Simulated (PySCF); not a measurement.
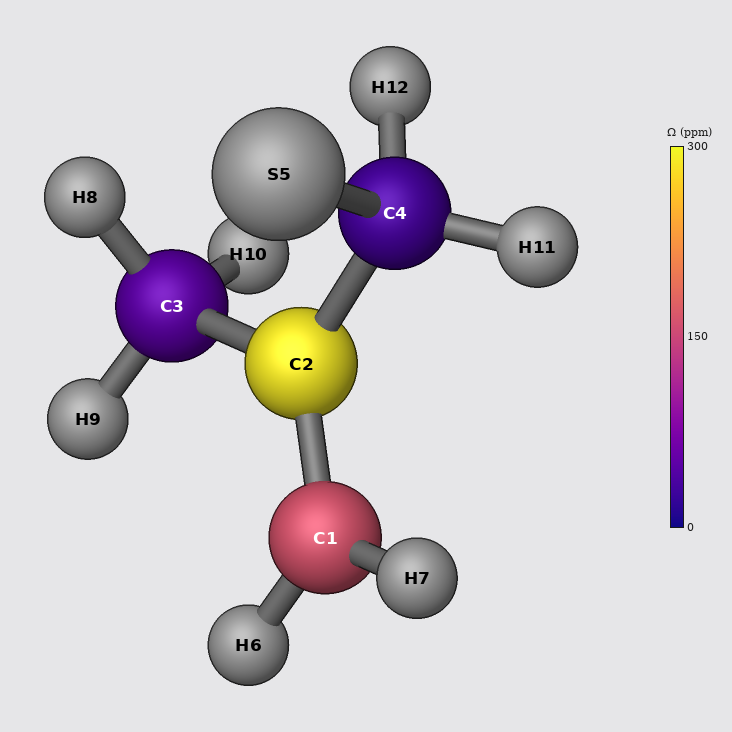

The C atoms are coloured by the span of their shielding tensor. The species has charge −1 and is a spin singlet. Geometry: an image of a reaction path computed with GFN2-xTB, not a minimum. Properties computed with GIAO PBE0/pcSseg-1 NMR shielding, non-relativistic, gas phase (PySCF 2.14.0). Principal shieldings σ11 ≤ σ22 ≤ σ33, span Ω = σ33 − σ11, skew κ = 3(σiso − σ22)/Ω.

Which C atom has the most anisotropic shielding?

Answer. C2, with a span of 289 ppm.

Give the shielding tensors of the C atoms.

```csv
atom,σ11,σ22,σ33,σiso,Ω,κ
C1,−16.6,116.8,147.9,82.7,164.5,−0.62
C2,−126.2,15.7,162.8,17.4,289.0,0.02
C3,135.3,157.2,185.4,159.3,50.1,0.13
C4,128.1,142.7,162.8,144.5,34.7,0.16
```

Shieldings and span in ppm.

Time and hardware: the PBE0/pcSseg-1 NMR shielding run behind this (12 atoms in its input) needed 8.3 s of wall time on one thread of Arm Neoverse V1, with a peak memory of 0.62 GiB. The host was shared with other jobs.
